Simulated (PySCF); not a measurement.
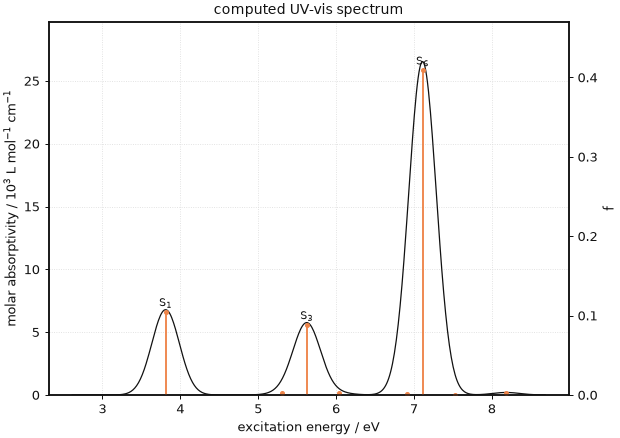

Computed absorption of C₆H₆F⁺, SMILES FC1=CC[CH+]C=C1. Vertical TDDFT excitations, ωB97X-D/def2-SVPD with PySCF, at a GFN2-xTB geometry (no frequency check), gas phase. The lowest 8 singlet states are shown; each is broadened by a Gaussian of 1/e half-width 0.25 eV. Sticks give oscillator strengths (right axis).

**Does any vertical transition fall in the visible?**

No singlet lies below 3.1 eV (beyond 400 nm), so at this level no vertical transition falls in the visible.

**List the transitions behind the spectrum.**

| state | E (eV) | λ (nm) | f | main character |
| --- | --- | --- | --- | --- |
| S1 | 3.81 | 325 | 0.105 | HOMO → LUMO (98 %) |
| S2 | 5.31 | 234 | 0.002 | HOMO−2 → LUMO (96 %) |
| S3 | 5.62 | 220 | 0.088 | HOMO−1 → LUMO (86 %) |
| S4 | 6.04 | 205 | 0.002 | HOMO−3 → LUMO (95 %) |
| S5 | 6.91 | 179 | 0.001 | HOMO−4 → LUMO (90 %) |
| S6 | 7.11 | 174 | 0.409 | HOMO → LUMO+1 (83 %) |
| S7 | 7.53 | 165 | 0.000 | HOMO−5 → LUMO (91 %) |
| S8 | 8.18 | 151 | 0.003 | HOMO−7 → LUMO (47 %) |

Note: the tight-binding geometry is rougher than a DFT one and adds to the error; core orbitals are frozen in the response.

Run time: the TDDFT wB97X-D/def2-SVPD run behind this (13 atoms in its input) took 30 s (wall time) on one thread of Arm Neoverse V2, with a peak memory of 0.8 GiB. The host was shared with other jobs.
